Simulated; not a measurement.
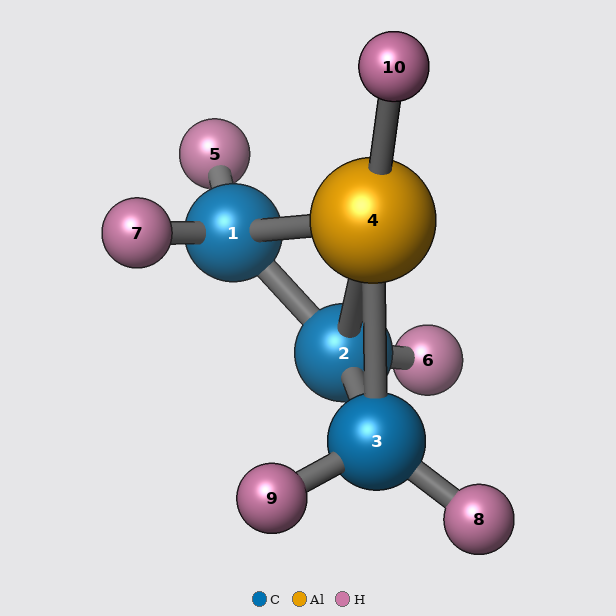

The atoms are numbered. State: charge +1, singlet. Computed geometry: PBE0-D4/def2-TZVP optimisation. No frequency run is at hand to confirm it as a minimum.

Estimate the angles C1–C2–Al4, C2–C1–Al4, C2–C1–H5, C2–C1–H7, C2–C3–Al4, C2–C3–H8, C2–Al4–C3, C3–C2–Al4, C3–Al4–H10, Al4–C1–H5, Al4–C1–H7, Al4–C2–H6.

```json
{"angle": "C1–C2–Al4", "degrees": "72.5"}
{"angle": "C2–C1–Al4", "degrees": "70.6"}
{"angle": "C2–C1–H5", "degrees": "123.5"}
{"angle": "C2–C1–H7", "degrees": "119.5"}
{"angle": "C2–C3–Al4", "degrees": "76.5"}
{"angle": "C2–C3–H8", "degrees": "117.1"}
{"angle": "C2–Al4–C3", "degrees": "41.8"}
{"angle": "C3–C2–Al4", "degrees": "61.7"}
{"angle": "C3–Al4–H10", "degrees": "162.7"}
{"angle": "Al4–C1–H5", "degrees": "134.6"}
{"angle": "Al4–C1–H7", "degrees": "79.8"}
{"angle": "Al4–C2–H6", "degrees": "126.8"}
```

Time and hardware: the PBE0-D4/def2-TZVP relaxation behind this (10 atoms in its input) took 3.4 min on 2 threads of Intel Xeon at 2.5 GHz. The host was shared, so the time is rough. The program was a development build.
